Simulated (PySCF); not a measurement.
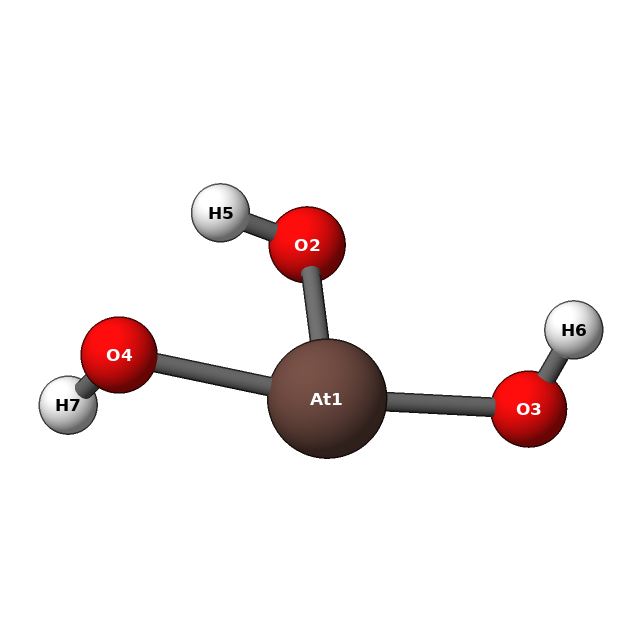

The questions are on Mulliken charges. Computed geometry: PBE0/def2-SVP with core potentials optimisation. Properties computed with RKS-based PBE0, At def2-SVP with ECP60, O def2-SVP, H def2-SVP; scalar-relativistic core potentials; density fitting (PySCF 2.14.0).

Which atom carries the highest charge (most positive or least negative)?

At1 (0.99 e).

And the lowest?

O4 (−0.56 e).

List the Mulliken charges.

| atom | value (e) |
| --- | --- |
| At1 | 0.99 |
| O2 | −0.46 |
| O3 | −0.53 |
| O4 | −0.56 |
| H5 | 0.19 |
| H6 | 0.19 |
| H7 | 0.18 |

Mulliken values depend strongly on the basis set and can even reverse the polarity of a bond.

Timing: the PySCF run behind this (7 atoms in its input) took 97 s on 2 threads of AMD EPYC 9R45 (Zen 5). The host was shared with other jobs.
